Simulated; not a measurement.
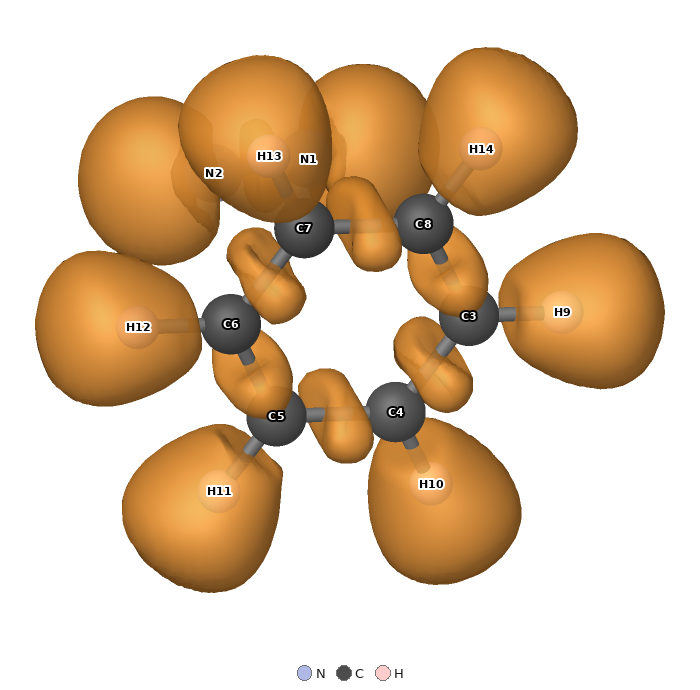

Figure 1: N2···C6H6 (SMILES N#N.c1ccccc1). Isosurface of the ELF at 0.8 (orange), seen at a tilt. Core shells and regions of very low density are left out.

Geometry: PBE0-D4/def2-TZVP.

The calculation used RKS PBE0-D4/def2-TZVPPD.

The calculation's input:

```
crystal:
  periodic: [false, false, false]
  atoms:
    - {symbol: N, position_ang: [-0.834416, -0.098388, -2.859746]}
    - {symbol: N, position_ang: [0.246552, -0.183663, -2.965884]}
    - {symbol: C, position_ang: [-1.301512, 0.315953, 0.609951]}
    - {symbol: C, position_ang: [-0.379572, 1.343046, 0.467542]}
    - {symbol: C, position_ang: [0.970787, 1.050617, 0.342730]}
    - {symbol: C, position_ang: [1.399483, -0.268958, 0.361108]}
    - {symbol: C, position_ang: [0.477851, -1.295905, 0.506552]}
    - {symbol: C, position_ang: [-0.872587, -1.003510, 0.630576]}
    - {symbol: H, position_ang: [-2.357092, 0.544169, 0.703939]}
    - {symbol: H, position_ang: [-0.714922, 2.373886, 0.451522]}
    - {symbol: H, position_ang: [1.691138, 1.852740, 0.228713]}
    - {symbol: H, position_ang: [2.454389, -0.497495, 0.260520]}
    - {symbol: H, position_ang: [0.813055, -2.326821, 0.520912]}
    - {symbol: H, position_ang: [-1.593255, -1.805771, 0.741566]}
basis:
  gaussian: {orbitals: "def2-TZVPPD.json"}
hamiltonian: {xc: pbe0, dispersion: d4}
output: {orbitals: {seedname: orbitals}}
```

Launched as:

```sh
dft run in.yaml --threads 2 --pin off --events-out ev --progress --plain --max-ram 22528MiB --backend cuda --devices 0, --max-vram 18GiB
```

Question: Describe the localisation domains.

Answer: The surface consists of six regions between bonded C–C atoms (shared pairs), one region between bonded N–N atoms (shared pairs), six regions around hydrogen nuclei and two lobes on N, pointing away from the bonds (lone pairs). Along the contacts the grid gives the following. C6···N2 (3.52 Å): the ELF dips to about 0 between them (a non-bonded, intermolecular contact). N–N (1.09 Å): the ELF peaks at about 0.85 between the atoms; a short, multiple covalent bond.

Cost: the PBE0-D4/def2-TZVPPD run behind this (14 atoms in its input) took 2.4 s of wall time on one NVIDIA H100 GPU, with 2 threads of AMD EPYC 7R13. The host and GPU were shared, so the time is rough. The program was a development build.
